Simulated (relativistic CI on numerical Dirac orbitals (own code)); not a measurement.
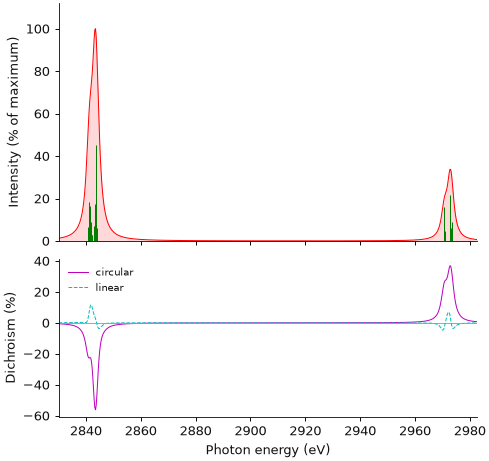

Computed core-level spectrum (absorption) of an ion of charge +3 in a field of Td symmetry with 10Dq = −17,800 cm⁻¹. Sticks are the strongest transitions, on a scale of their own. Multiplet model: relativistic Dirac–Coulomb–Breit theory, one configuration a step, Slater integrals scaled by 0.8, 80 K, Voigt broadening (Lorentzian 2.4 eV, Gaussian 0.5 eV full widths), computed with a radial Dirac CI code. Dichroism is for the ground state at zero temperature, magnetised by an exchange field of 10 meV on Sz (linear: z less the mean of x and y).

**Identify the element and the shell or line.**

L₂,₃ X-ray absorption of Ru³⁺, initial configuration [Kr] 4d⁵. The main maxima lie at 2843.4 eV (100) and 2972.9 eV (34), heights in % of the largest; the centroid is at 2874.9 eV. The lower edge holds 0.75 of the intensity (branching ratio, edges parted at 2910 eV), and the core spin-orbit splitting of the orbitals is 133 eV. The ground state has S = 2.40. The circular dichroism (Δm = −1 less Δm = +1) is largest at 2843.5 eV, −56 % of the isotropic maximum; its integrals over the lower and upper edge are −0.110 and 0.096 of the sum over the three polarisations. The magnetised ground state has ⟨Lz⟩ = −0.06 and ⟨Sz⟩ = −2.37.

Note: free-ion energies, so absolute edge positions are off by a few eV from solids.
